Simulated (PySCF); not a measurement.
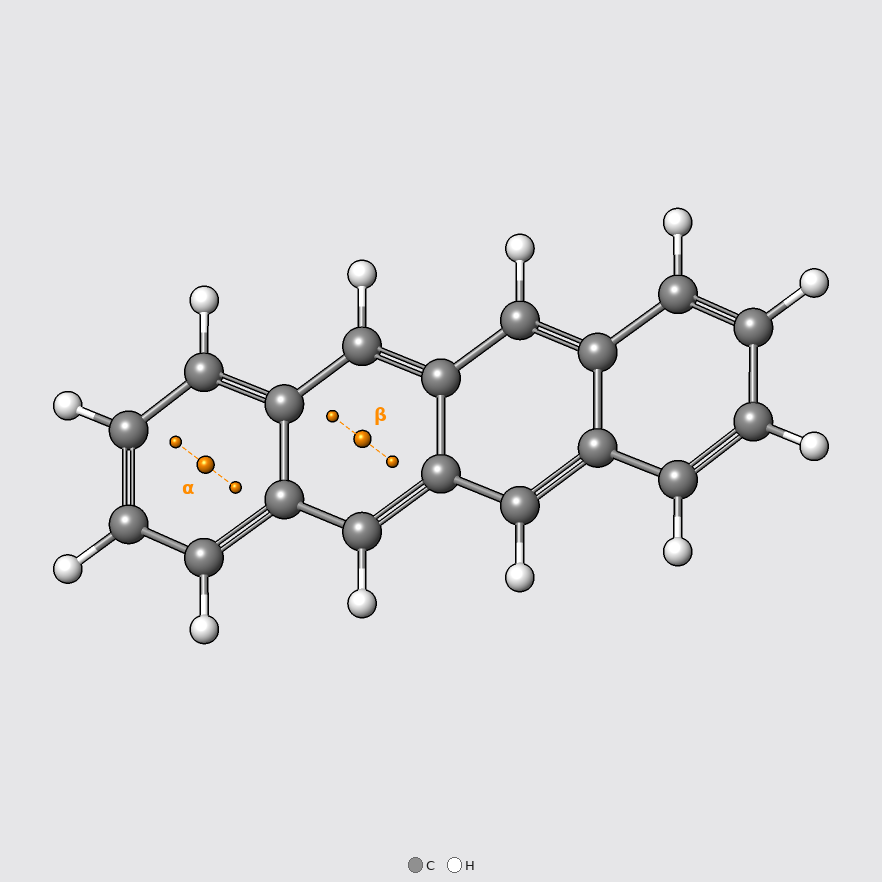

The small points mark where nucleus-independent chemical shifts (NICS) were computed: at the centre of each lettered ring and 1 Å above and below it. The computed structure is the end point of a GFN2-xTB optimisation. No frequency run is at hand to confirm it as a minimum. Method: GIAO KT3/pcSseg-1 NMR shielding, non-relativistic, gas phase (PySCF 2.14.0).

Give NICS(0), NICS(1) and the out-of-plane component NICS(1)zz for each ring (means of the two sides).

```json
{"ring": "α", "members": "C6", "NICS(0)": "−7.2", "NICS(1)": "−10.0", "NICS(1)zz": "−24.1"}
{"ring": "β", "members": "C6", "NICS(0)": "−11.6", "NICS(1)": "−13.7", "NICS(1)zz": "−34.2"}
```

Values in ppm.

> What do the values say about the ring currents?

Ring α: diatropic, as in an aromatic ring. Ring β: diatropic, as in an aromatic ring. NICS is one index among several.

Timing: the KT3/pcSseg-1 NMR shielding run behind this (30 atoms in its input) took 31 s on one thread of Arm Neoverse V1, with a peak memory of 0.6 GiB. The host was shared with other jobs.
